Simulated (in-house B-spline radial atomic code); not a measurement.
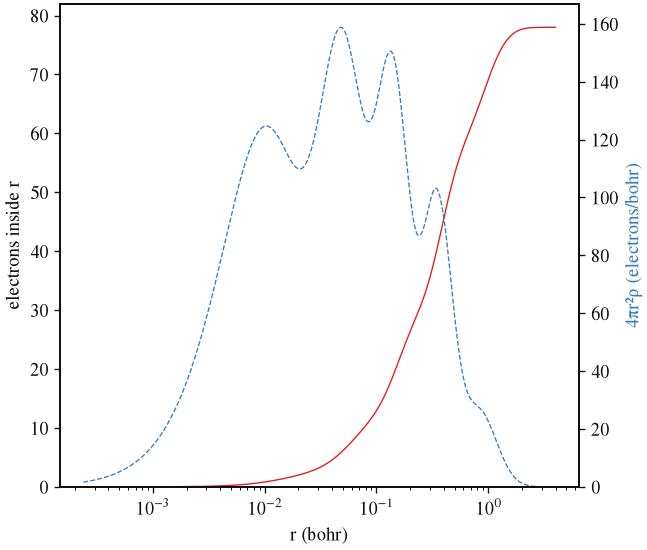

Po⁶⁺ (Z = 84, 78 electrons) in the configuration [Xe] 4f14 5d10. Method: Dirac-Hartree-Fock, average of configuration, Fermi nucleus, basis-set limit; computed with an in-house B-spline radial code.

The plot shows the number of electrons inside radius r (solid) and the radial density 4πr²ρ (dashed).

What does the plot show?

The count levels off at 78 electrons. Half of them lie within 0.335 bohr, 90 % within 1.05 bohr and 99 % within 1.76 bohr. The radial density has minima at 0.021, 0.085 and 0.24 bohr, where the count stands at 2.0, 11.0 and 30.1; these part the shells that the density resolves.

A run of the calculation behind this took 1.6 s of wall time on one thread (processor not recorded).
